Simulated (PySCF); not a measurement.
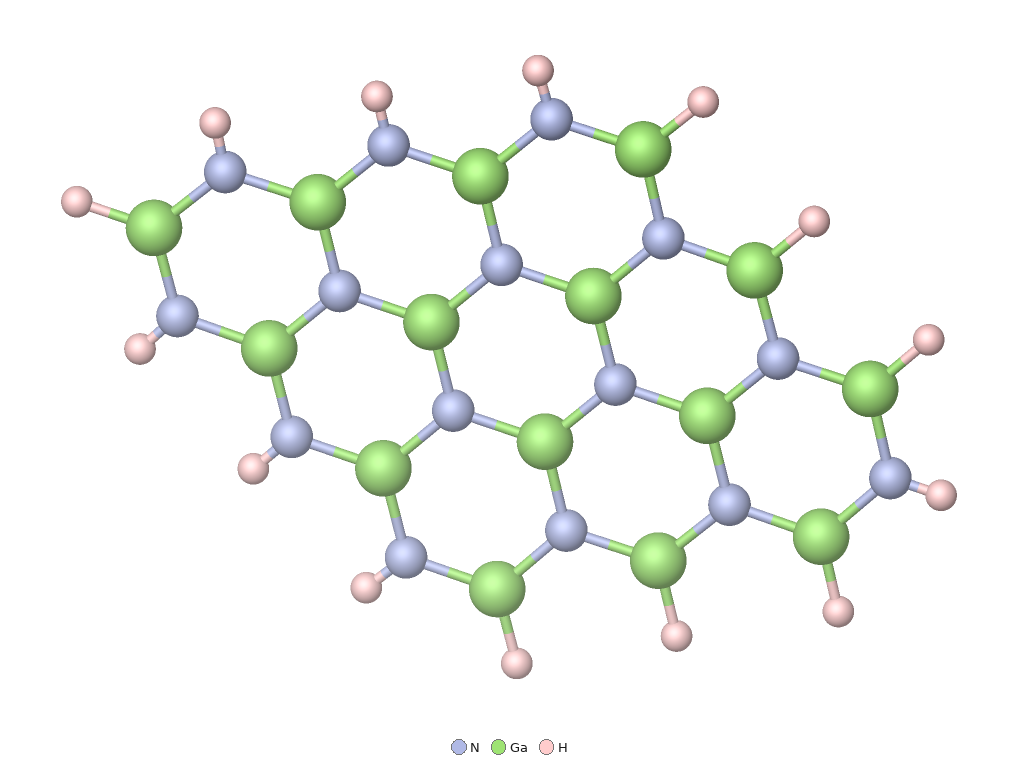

The computed structure is the end point of a GFN2-xTB optimisation. No frequency run is at hand to confirm it as a minimum. Method: PBE/def2-SVP, gas phase (PySCF 2.14.0). Excitations: vertical, linear response.

**What is the HOMO energy (Kohn–Sham orbital)?**

−5.29 eV.

**What is the lowest vertical singlet excitation?**

3.36 eV.

**Give the dipole moment at this level.**

2.23 D.

**Give the mean static polarisability at this level.**

517.7 bohr³.

The geometry is semi-empirical. Around Ga such bond lengths and angles can be off by a tenth of an ångström or more and by several degrees, and values that hang on the shape move with them.

Run time: the TDDFT PBE/def2-SVP run behind this (44 atoms in its input) took 86 s of wall time on 4 threads of Arm Neoverse V2, with a peak memory of 2.9 GiB. The host was shared with other jobs, which can slow a run.
